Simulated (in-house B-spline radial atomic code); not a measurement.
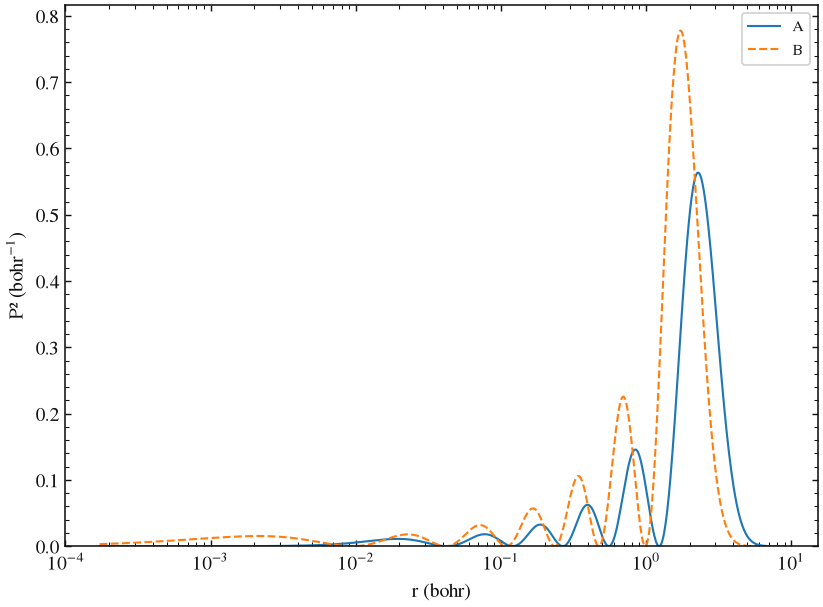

The Lv³⁺ ion in the configuration [Rn] 5f14 6d10 7s2 7p1 (high spin). Computed with an in-house B-spline radial code: scalar-relativistic (spin-free one-electron X2C) BLYP, spin-polarised, spherical fractional occupations, Fermi nucleus, basis-set limit. Radial functions and radii carry no picture-change correction.

The plot shows the radial probability densities P² of 7p up and 7s up.

Which curve belongs to which orbital?

A is 7p up; B is 7s up. 7s up: outer maximum at 1.73 bohr, ⟨r⟩ = 1.90 bohr, 6 nodes, eigenvalue −46.9 eV; 7p up: outer maximum at 2.29 bohr, ⟨r⟩ = 2.54 bohr, 5 nodes, eigenvalue −28.5 eV.

The run behind this needed 0.52 s on one thread (processor not recorded).
